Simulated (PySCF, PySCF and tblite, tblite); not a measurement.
**C₈H₁₂O: conformers and averaged spectra**

Which conformers does C₈H₁₂O (`O=C[C@@H]1CCCC12CC2`) populate, and what do their averaged NMR parameters look like?

Programs: PySCF 2.14.0 with density-fitted response routines of our own, and tblite 0.8.0. All values are computed, except where a source is named. Atoms count from 0 throughout.

### Step 1. The starting structure

21 atoms, charge 0, multiplicity 1; geometry from: MMFF94s geometry.

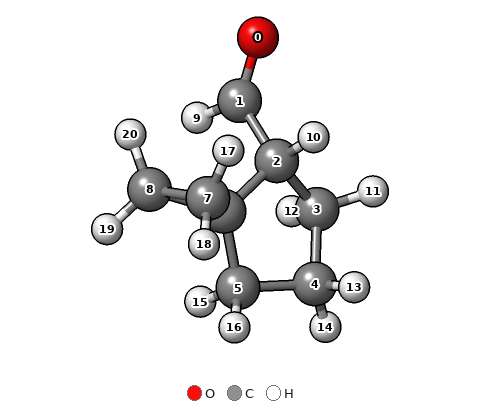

The starting geometry (oxygen red, carbon grey, hydrogen white), atoms numbered.

### Step 2. GFN2-xTB relaxation, conformer 1

What the job is given:

```
{"job": {"xc": "GFN2-xTB", "basis": "xTB", "kind": "relax"}, "charge": 0, "multiplicity": 1}
O      0.593500     3.228400    -0.054100
C      0.499300     2.100000    -0.522600
C      0.505700     0.847500     0.343900
C      1.788600     0.063200     0.083600
C      1.383800    -1.399700     0.308100
C     -0.005900    -1.474000    -0.334900
C     -0.614600    -0.131900    -0.003500
C     -1.886000    -0.093300     0.819200
C     -1.921900     0.277600    -0.634000
H      0.459500     1.931800    -1.599600
H      0.430400     1.136900     1.395000
H      2.587800     0.357400     0.773600
H      2.150000     0.197500    -0.922900
H      1.326000    -1.617200     1.370800
H      2.086100    -2.092000    -0.150900
H      0.081600    -1.579300    -1.407600
H     -0.569800    -2.319300     0.060200
H     -2.025900     0.688700     1.544900
H     -2.358000    -1.030900     1.110700
H     -2.403300    -0.404800    -1.317100
H     -2.115900     1.330100    -0.863300
```

Launch:

```sh
$ OMP_NUM_THREADS=1 python ens_run.py task.json out
```

This one command runs the whole study; its stages follow in the order run.

The program printed:

```text
step      E/eV     max force
  0    -742.40194    2.215
  1    -742.43590    2.642
  2    -742.47423    0.359
  3    -742.47882    0.144
  4    -742.48225    0.148
  5    -742.48506    0.161
  6    -742.48644    0.100
  7    -742.48806    0.083
  8    -742.48959    0.121
  9    -742.49107    0.118
 10    -742.49223    0.093
 11    -742.49317    0.088
 12    -742.49396    0.089
 13    -742.49476    0.082
 14    -742.49566    0.094
 15    -742.49662    0.076
 16    -742.49742    0.058
 17    -742.49797    0.052
 18    -742.49837    0.045
 19    -742.49873    0.044
 20    -742.49910    0.051
 21    -742.49947    0.047
 22    -742.49981    0.047
 23    -742.50011    0.034
 24    -742.50011    0.034
 25    -742.50022    0.025
 26    -742.50038    0.055
 27    -742.50044    0.032
 28    -742.50053    0.048
 29    -742.50073    0.048
 30    -742.50081    0.024
 31    -742.50096    0.034
 32    -742.50114    0.067
 33    -742.50134    0.070
 34    -742.50149    0.037
 35    -742.50162    0.031
 36    -742.50176    0.048
 37    -742.50193    0.063
 38    -742.50209    0.046
 39    -742.50221    0.028
 40    -742.50233    0.047
 41    -742.50246    0.055
 42    -742.50259    0.043
 43    -742.50271    0.022
 44    -742.50284    0.027
 45    -742.50300    0.043
 46    -742.50319    0.041
 47    -742.50338    0.034
 48    -742.50355    0.033
 49    -742.50374    0.050
 50    -742.50392    0.060
 51    -742.50407    0.046
 52    -742.50417    0.019
 53    -742.50424    0.021
 54    -742.50430    0.050
 55    -742.50436    0.026
 56    -742.50443    0.022
 57    -742.50449    0.015
 58    -742.50452    0.013
 59    -742.50455    0.016
 60    -742.50458    0.013
 61    -742.50461    0.010
 62    -742.50464    0.010
 63    -742.50466    0.013
 64    -742.50469    0.012
 65    -742.50471    0.013
 66    -742.50473    0.014
 67    -742.50475    0.011
 68    -742.50476    0.012
 69    -742.50478    0.010
 70    -742.50480    0.010
 71    -742.50482    0.009
 72    -742.50483    0.007
 73    -742.50484    0.008
 74    -742.50485    0.008
 75    -742.50486    0.009
 76    -742.50487    0.006
 77    -742.50488    0.005
 78    -742.50488    0.004
 79    -742.50488    0.006
 80    -742.50489    0.007
 81    -742.50489    0.006
 82    -742.50490    0.005
 83    -742.50491    0.007
 84    -742.50491    0.011
 85    -742.50492    0.011
 86    -742.50493    0.007
 87    -742.50494    0.006
 88    -742.50495    0.008
 89    -742.50496    0.011
 90    -742.50497    0.009
 91    -742.50498    0.007
 92    -742.50499    0.007
 93    -742.50500    0.009
 94    -742.50501    0.010
 95    -742.50502    0.007
 96    -742.50503    0.009
 97    -742.50505    0.011
 98    -742.50507    0.017
 99    -742.50511    0.021
100    -742.50515    0.016
101    -742.50519    0.013
102    -742.50522    0.012
103    -742.50524    0.012
104    -742.50527    0.012
105    -742.50530    0.014
106    -742.50533    0.016
107    -742.50536    0.011
108    -742.50538    0.011
109    -742.50539    0.009
110    -742.50540    0.008
111    -742.50541    0.007
112    -742.50542    0.007
113    -742.50543    0.006
114    -742.50543    0.005
115    -742.50543    0.004
116    -742.50544    0.004
```

Wall time 2 s (1 thread of Intel Xeon at 2.50GHz, shared host).

Relaxing gained 0.104 eV and moved the atoms by 0.12 Å on average (rms).

GFN2-xTB relaxation, conformer 2:

What the job is given:

```
{"job": {"xc": "GFN2-xTB", "basis": "xTB", "kind": "relax"}, "charge": 0, "multiplicity": 1}
O     -1.356200     2.338700     1.290000
C     -0.341800     1.985000     0.715500
C     -0.261200     0.954500    -0.394100
C     -1.635100     0.312000    -0.674500
C     -1.677700    -0.859700     0.328900
C     -0.259800    -1.418500     0.289300
C      0.618100    -0.228000    -0.065100
C      1.866300    -0.476300    -0.889100
C      2.004100    -0.085200     0.545000
H      0.623000     2.443200     0.998000
H      0.071500     1.487200    -1.293500
H     -1.664300    -0.091200    -1.688600
H     -2.489900     0.982700    -0.532300
H     -2.418700    -1.611800     0.049600
H     -1.917300    -0.482100     1.328900
H      0.009400    -1.860600     1.268400
H     -0.174700    -2.188300    -0.477100
H      2.140400     0.238500    -1.649400
H      2.113700    -1.498700    -1.153600
H      2.343600    -0.834700     1.252900
H      2.397700     0.910300     0.750500
```

The program printed:

```text
step      E/eV     max force
  0    -742.37161    1.542
  1    -742.40545    2.005
  2    -742.43020    0.307
  3    -742.43471    0.171
  4    -742.43928    0.158
  5    -742.44288    0.143
  6    -742.44542    0.108
  7    -742.44749    0.094
  8    -742.44863    0.066
  9    -742.44927    0.062
 10    -742.44973    0.060
 11    -742.45022    0.054
 12    -742.45076    0.060
 13    -742.45136    0.058
 14    -742.45194    0.043
 15    -742.45246    0.049
 16    -742.45290    0.040
 17    -742.45327    0.036
 18    -742.45327    0.036
 19    -742.45343    0.028
 20    -742.45369    0.056
 21    -742.45381    0.035
 22    -742.45397    0.056
 23    -742.45417    0.033
 24    -742.45424    0.022
 25    -742.45434    0.028
 26    -742.45441    0.032
 27    -742.45447    0.021
 28    -742.45455    0.021
 29    -742.45467    0.034
 30    -742.45479    0.042
 31    -742.45489    0.028
 32    -742.45497    0.024
 33    -742.45506    0.028
 34    -742.45517    0.045
 35    -742.45528    0.043
 36    -742.45537    0.023
 37    -742.45544    0.021
 38    -742.45550    0.024
 39    -742.45554    0.020
 40    -742.45557    0.019
 41    -742.45561    0.018
 42    -742.45565    0.021
 43    -742.45569    0.025
 44    -742.45573    0.020
 45    -742.45578    0.021
 46    -742.45585    0.031
 47    -742.45593    0.033
 48    -742.45602    0.024
 49    -742.45609    0.019
 50    -742.45617    0.025
 51    -742.45626    0.036
 52    -742.45639    0.042
 53    -742.45653    0.036
 54    -742.45666    0.027
 55    -742.45679    0.026
 56    -742.45690    0.034
 57    -742.45700    0.036
 58    -742.45708    0.028
 59    -742.45716    0.024
 60    -742.45724    0.034
 61    -742.45735    0.035
 62    -742.45747    0.032
 63    -742.45761    0.033
 64    -742.45776    0.032
 65    -742.45793    0.043
 66    -742.45811    0.043
 67    -742.45829    0.027
 68    -742.45845    0.036
 69    -742.45854    0.100
 70    -742.45875    0.032
 71    -742.45893    0.024
 72    -742.45912    0.035
 73    -742.45925    0.039
 74    -742.45936    0.032
 75    -742.45949    0.025
 76    -742.45959    0.017
 77    -742.45965    0.016
 78    -742.45970    0.016
 79    -742.45974    0.013
 80    -742.45978    0.015
 81    -742.45983    0.016
 82    -742.45987    0.019
 83    -742.45993    0.018
 84    -742.46001    0.024
 85    -742.46010    0.028
 86    -742.46018    0.023
 87    -742.46024    0.024
 88    -742.46028    0.017
 89    -742.46032    0.014
 90    -742.46036    0.013
 91    -742.46039    0.010
 92    -742.46041    0.014
 93    -742.46043    0.009
 94    -742.46044    0.008
 95    -742.46045    0.008
 96    -742.46045    0.005
 97    -742.46046    0.004
 98    -742.46046    0.004
```

Run time: 1.8 s. Hardware: 1 thread of Intel Xeon at 2.50GHz, shared host.

Gain 0.089 eV; displacement 0.16 Å root mean square.

### Step 3. GFN2-xTB relaxation, conformer 3

What the job is given:

```
{"job": {"xc": "GFN2-xTB", "basis": "xTB", "kind": "relax"}, "charge": 0, "multiplicity": 1}
O     -1.472900    -2.553400    -1.090600
C     -0.781900    -2.089100    -0.204000
C     -0.760800    -0.651500     0.252600
C     -1.664100     0.245600    -0.642600
C     -1.087600     1.633000    -0.440100
C      0.415600     1.396100    -0.468300
C      0.588700     0.050700     0.195400
C      1.528700    -0.079100     1.389000
C      1.916600    -0.683300     0.066300
H     -0.132400    -2.768200     0.395800
H     -1.150000    -0.624000     1.277800
H     -2.719900     0.178300    -0.338500
H     -1.599100    -0.048800    -1.680300
H     -1.389000     2.038000     0.522000
H     -1.410700     2.340400    -1.224600
H      0.778700     1.347600    -1.487400
H      0.956200     2.204100     0.053000
H      1.258200    -0.768800     2.188200
H      2.063500     0.796900     1.728100
H      2.714700    -0.194200    -0.484100
H      1.938700    -1.753300    -0.008500
```

The program printed:

```text
step      E/eV     max force
  0    -742.35149    1.756
  1    -742.40158    1.721
  2    -742.41911    0.593
  3    -742.42485    0.188
  4    -742.42761    0.118
  5    -742.43055    0.150
  6    -742.43195    0.111
  7    -742.43358    0.103
  8    -742.43451    0.076
  9    -742.43511    0.069
 10    -742.43555    0.066
 11    -742.43599    0.071
 12    -742.43644    0.071
 13    -742.43692    0.047
 14    -742.43740    0.047
 15    -742.43787    0.071
 16    -742.43834    0.081
 17    -742.43876    0.060
 18    -742.43910    0.041
 19    -742.43935    0.036
 20    -742.43935    0.036
 21    -742.43946    0.035
 22    -742.43979    0.064
 23    -742.43990    0.051
 24    -742.44004    0.059
 25    -742.44037    0.044
 26    -742.44048    0.032
 27    -742.44071    0.047
 28    -742.44088    0.050
 29    -742.44106    0.038
 30    -742.44125    0.040
 31    -742.44154    0.054
 32    -742.44191    0.082
 33    -742.44236    0.079
 34    -742.44286    0.047
 35    -742.44341    0.051
 36    -742.44406    0.058
 37    -742.44486    0.070
 38    -742.44579    0.065
 39    -742.44670    0.076
 40    -742.44724    0.076
 41    -742.44511    0.583
 42    -742.44772    0.040
 43    -742.44785    0.031
 44    -742.44824    0.072
 45    -742.44837    0.038
 46    -742.44862    0.037
 47    -742.44872    0.029
 48    -742.44887    0.030
 49    -742.44897    0.026
 50    -742.44908    0.030
 51    -742.44916    0.023
 52    -742.44923    0.021
 53    -742.44929    0.022
 54    -742.44934    0.028
 55    -742.44938    0.024
 56    -742.44940    0.015
 57    -742.44943    0.009
 58    -742.44945    0.012
 59    -742.44946    0.011
 60    -742.44947    0.006
 61    -742.44948    0.005
 62    -742.44949    0.004
 63    -742.44949    0.005
 64    -742.44950    0.005
 65    -742.44950    0.005
 66    -742.44951    0.006
 67    -742.44951    0.005
 68    -742.44952    0.006
 69    -742.44952    0.007
 70    -742.44952    0.007
 71    -742.44953    0.008
 72    -742.44953    0.005
 73    -742.44954    0.004
```

It took 1.4 s on 1 thread of Intel Xeon at 2.50GHz, shared host.

Relaxing gained 0.098 eV and moved the atoms by 0.13 Å on average (rms).

GFN2-xTB relaxation, conformer 4:

What the job is given:

```
{"job": {"xc": "GFN2-xTB", "basis": "xTB", "kind": "relax"}, "charge": 0, "multiplicity": 1}
O      1.949100     0.530000    -1.721600
C      2.059600     0.224800    -0.550800
C      0.948000     0.132000     0.478200
C      0.756400    -1.324000     0.881400
C     -0.220100    -1.879000    -0.142200
C     -1.223800    -0.739400    -0.358400
C     -0.436700     0.520700    -0.043700
C     -1.166300     1.678200     0.617200
C     -0.687500     1.799400    -0.798300
H      3.059600    -0.027900    -0.136800
H      1.233700     0.742700     1.333900
H      0.295300    -1.386700     1.887100
H      1.685800    -1.900600     0.921000
H     -0.701400    -2.802200     0.172500
H      0.306300    -2.076800    -1.085700
H     -1.614400    -0.741000    -1.365100
H     -2.057300    -0.847700     0.343000
H     -0.667000     2.255400     1.370400
H     -2.242800     1.593100     0.778800
H     -1.423900     1.792200    -1.589400
H      0.138500     2.473600    -0.992100
```

The program printed:

```text
step      E/eV     max force
  0    -742.38145    1.449
  1    -742.40394    1.883
  2    -742.42359    0.311
  3    -742.42688    0.140
  4    -742.42989    0.132
  5    -742.43360    0.193
  6    -742.43520    0.133
  7    -742.43658    0.067
  8    -742.43749    0.095
  9    -742.43815    0.067
 10    -742.43860    0.066
 11    -742.43904    0.071
 12    -742.43952    0.072
 13    -742.44008    0.073
 14    -742.44070    0.069
 15    -742.44130    0.065
 16    -742.44175    0.063
 17    -742.44207    0.048
 18    -742.44232    0.041
 19    -742.44255    0.036
 20    -742.44255    0.036
 21    -742.44265    0.031
 22    -742.44283    0.052
 23    -742.44289    0.042
 24    -742.44298    0.050
 25    -742.44316    0.031
 26    -742.44321    0.023
 27    -742.44327    0.022
 28    -742.44332    0.028
 29    -742.44338    0.019
 30    -742.44343    0.026
 31    -742.44349    0.025
 32    -742.44357    0.036
 33    -742.44364    0.035
 34    -742.44372    0.024
 35    -742.44378    0.018
 36    -742.44383    0.018
 37    -742.44388    0.018
 38    -742.44393    0.020
 39    -742.44398    0.020
 40    -742.44401    0.017
 41    -742.44403    0.009
 42    -742.44404    0.005
 43    -742.44405    0.007
 44    -742.44405    0.009
 45    -742.44406    0.009
 46    -742.44407    0.007
 47    -742.44408    0.007
 48    -742.44408    0.007
 49    -742.44409    0.007
 50    -742.44409    0.005
 51    -742.44410    0.005
 52    -742.44410    0.005
 53    -742.44411    0.006
 54    -742.44411    0.006
 55    -742.44412    0.006
 56    -742.44412    0.005
 57    -742.44413    0.005
 58    -742.44413    0.005
 59    -742.44413    0.004
 60    -742.44414    0.004
 61    -742.44414    0.004
```

Wall time 1.2 s (1 thread of Intel Xeon at 2.50GHz, shared host).

Relaxing gained 0.063 eV and moved the atoms by 0.05 Å on average (rms).

### Step 4. GFN2-xTB relaxation, conformer 5

What the job is given:

```
{"job": {"xc": "GFN2-xTB", "basis": "xTB", "kind": "relax"}, "charge": 0, "multiplicity": 1}
O     -0.404800     2.596200    -0.926200
C      0.131700     2.246000     0.101300
C      0.285400     0.808000     0.593200
C      1.720300     0.358300     0.305300
C      1.603300    -1.127400    -0.038100
C      0.298500    -1.197600    -0.839600
C     -0.591600    -0.226500    -0.110000
C     -1.784100    -0.779600     0.647600
C     -1.996500     0.033700    -0.590400
H      0.611200     2.990800     0.768900
H      0.075100     0.797600     1.666400
H      2.366300     0.505700     1.183100
H      2.155400     0.902100    -0.518000
H      1.526800    -1.725600     0.866800
H      2.459400    -1.479400    -0.616200
H      0.458600    -0.849500    -1.852700
H     -0.087900    -2.214600    -0.867300
H     -2.074000    -0.346100     1.591700
H     -2.002100    -1.843300     0.588800
H     -2.330100    -0.465600    -1.486100
H     -2.430000     1.033800    -0.468900
```

The program printed:

```text
step      E/eV     max force
  0    -742.35157    1.147
  1    -742.39020    1.348
  2    -742.40183    0.488
  3    -742.40747    0.160
  4    -742.41082    0.117
  5    -742.41406    0.190
  6    -742.41575    0.120
  7    -742.41724    0.105
  8    -742.41840    0.082
  9    -742.41928    0.085
 10    -742.41987    0.053
 11    -742.42032    0.059
 12    -742.42073    0.057
 13    -742.42115    0.048
 14    -742.42163    0.053
 15    -742.42212    0.048
 16    -742.42249    0.041
 17    -742.42272    0.029
 18    -742.42272    0.029
 19    -742.42280    0.031
 20    -742.42295    0.027
 21    -742.42302    0.022
 22    -742.42314    0.032
 23    -742.42324    0.030
 24    -742.42330    0.016
 25    -742.42335    0.016
 26    -742.42338    0.014
 27    -742.42342    0.014
 28    -742.42345    0.014
 29    -742.42349    0.020
 30    -742.42354    0.020
 31    -742.42358    0.015
 32    -742.42362    0.016
 33    -742.42367    0.014
 34    -742.42373    0.017
 35    -742.42377    0.016
 36    -742.42381    0.014
 37    -742.42383    0.012
 38    -742.42386    0.012
 39    -742.42389    0.011
 40    -742.42391    0.010
 41    -742.42392    0.009
 42    -742.42393    0.012
 43    -742.42395    0.013
 44    -742.42398    0.011
 45    -742.42401    0.014
 46    -742.42404    0.015
 47    -742.42409    0.018
 48    -742.42415    0.021
 49    -742.42421    0.020
 50    -742.42426    0.020
 51    -742.42430    0.016
 52    -742.42435    0.019
 53    -742.42440    0.021
 54    -742.42446    0.018
 55    -742.42451    0.021
 56    -742.42456    0.018
 57    -742.42460    0.017
 58    -742.42465    0.015
 59    -742.42469    0.015
 60    -742.42474    0.016
 61    -742.42479    0.021
 62    -742.42487    0.024
 63    -742.42497    0.023
 64    -742.42508    0.022
 65    -742.42519    0.028
 66    -742.42529    0.027
 67    -742.42540    0.022
 68    -742.42550    0.019
 69    -742.42557    0.020
 70    -742.42564    0.020
 71    -742.42572    0.021
 72    -742.42580    0.018
 73    -742.42585    0.015
 74    -742.42588    0.012
 75    -742.42591    0.013
 76    -742.42596    0.019
 77    -742.42602    0.023
 78    -742.42608    0.020
 79    -742.42612    0.018
 80    -742.42615    0.020
 81    -742.42619    0.017
 82    -742.42628    0.028
 83    -742.42636    0.034
 84    -742.42646    0.030
 85    -742.42657    0.025
 86    -742.42669    0.021
 87    -742.42678    0.021
 88    -742.42684    0.023
 89    -742.42689    0.018
 90    -742.42692    0.017
 91    -742.42695    0.012
 92    -742.42698    0.012
 93    -742.42700    0.013
 94    -742.42703    0.013
 95    -742.42706    0.013
 96    -742.42708    0.010
 97    -742.42710    0.009
 98    -742.42712    0.011
 99    -742.42715    0.014
100    -742.42718    0.014
101    -742.42721    0.010
102    -742.42723    0.009
103    -742.42724    0.008
104    -742.42725    0.007
105    -742.42727    0.009
106    -742.42728    0.009
107    -742.42729    0.009
108    -742.42731    0.009
109    -742.42733    0.009
110    -742.42735    0.011
111    -742.42738    0.009
112    -742.42740    0.012
113    -742.42742    0.013
114    -742.42745    0.013
115    -742.42748    0.014
116    -742.42751    0.011
117    -742.42753    0.011
118    -742.42755    0.010
119    -742.42756    0.011
120    -742.42758    0.008
121    -742.42759    0.008
122    -742.42760    0.007
123    -742.42761    0.008
124    -742.42761    0.004
```

Wall time 2.6 s (1 thread of Intel Xeon at 2.50GHz, shared host).

The energy fell by 0.076 eV, and the atoms moved 0.18 Å (root mean square).

[end of part 1 of 3]
